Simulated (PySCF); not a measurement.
# H3P, SMILES `P`: electronic structure

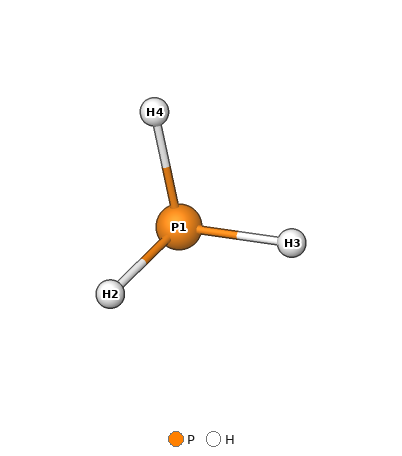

The molecule, with its atoms numbered as below. No frequency check shows the geometry to be a minimum.

Cartesian coordinates (Å):

```
P1      -0.0000    0.0000    0.1280
H2      -1.0996    0.3515   -0.6405
H3       0.8545    0.7766   -0.6401
H4       0.2456   -1.1281   -0.6402
```

Part 1: In an electric field

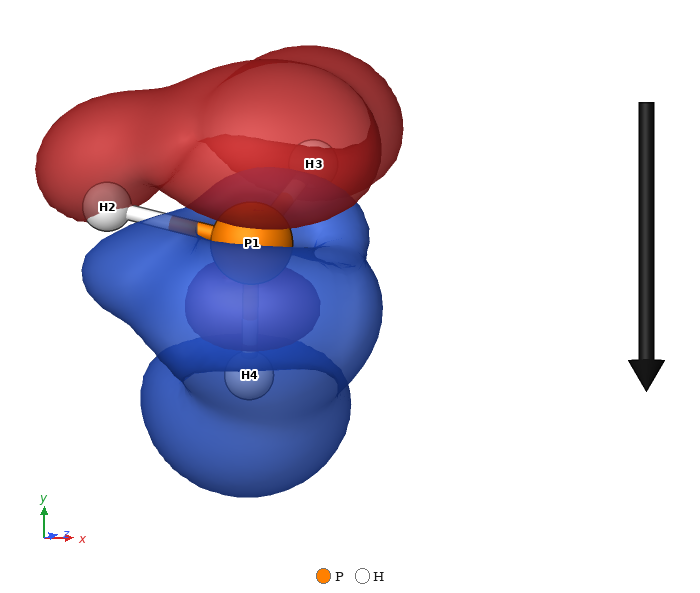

Change of the electron density in a uniform field of 0.10 V/Å along −y (arrow), surfaces at ±0.0006 e/Å³ (red: gain, blue: loss).

PySCF calculation, BLYP/def2-SVPD, gas phase; geometry: GFN2-xTB.

Question: What dipole is induced, and what polarisability does it imply?

Answer: The induced dipole is 0.15 D (along the field); α along this axis, from the fields in both directions, is 29 bohr³ (4.3 Å³).

Question: Which atoms gain and lose the most charge?

Answer: Electrons gather most on H3 (Hirshfeld charge changes by −0.004 e) and leave H4 most (+0.005 e); 0.015 electrons are displaced in all.

Part 2: Localised orbitals

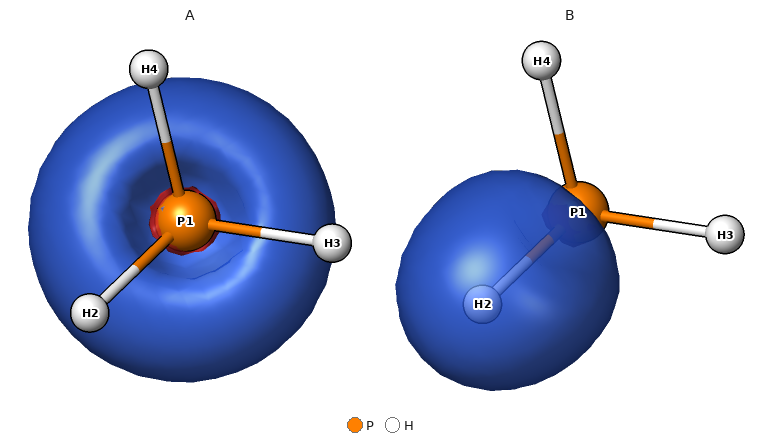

Intrinsic bond orbitals (IBO), occupied; each surface holds about 70 % of the orbital's density. Energies are diagonal elements of the Fock matrix.

Method: HF/def2-SVPD; geometry: GFN2-xTB; program: PySCF.

Question: Name the orbitals, with their atomic make-up and energies.

Answer: By panel:
- A: lone pair on P1 (sp1.2-type) (P1 100 %; −12.5 eV)
- B: σ bond H2–P1 (H2 52 %, P1 48 %; −16.7 eV)

Question: How do all the valence pairs divide up?

Answer: 4 pairs: 3 σ bonds and 1 lone pair.

Part 3: Stretching a bond

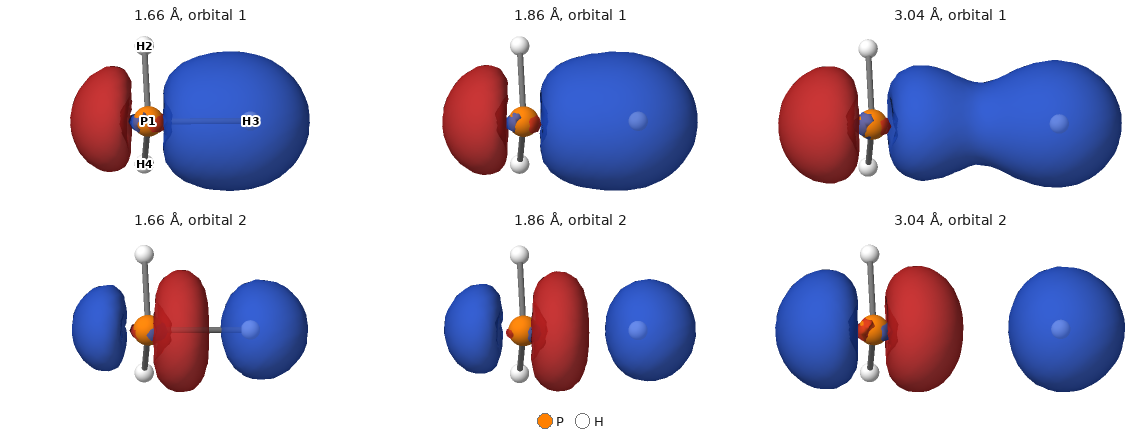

Rigid stretch of the P1–H3 bond. The two CASSCF(2,2) natural orbitals nearest half filling (orbital 1 the more occupied).

Level of theory: def2-SVP basis (PySCF), at a geometry from GFN2-xTB.

Question: How do the occupations change along the stretch?

Answer: 1.66 Å: 1.96 and 0.04; 1.86 Å: 1.93 and 0.07; 3.04 Å: 1.41 and 0.59. At the longest distance computed (3.86 Å) they are 1.14 and 0.86, and the effective number of unpaired electrons is 1.9.

Question: Where does the UHF solution part from RHF?

Answer: Between 1.86 Å (⟨S²⟩ = 0, the two coincide) and 2.14 Å (⟨S²⟩ = 0.49); at 3.86 Å ⟨S²⟩ is 1.01 and UHF lies 4.0 eV below RHF.

Question: How much energy does the stretch cost?

Answer: By CASSCF, 3.2 eV from the lowest point of the scan (1.38 Å) to 3.86 Å; RHF gives 6.8 eV from its own lowest point. The fragments aren't relaxed and dynamic correlation is missing, so this isn't a bond dissociation energy.

The PySCF runs shown took 4 s, 0.93 s and 9.4 s on 1 thread of Arm Neoverse V1, on a shared host.
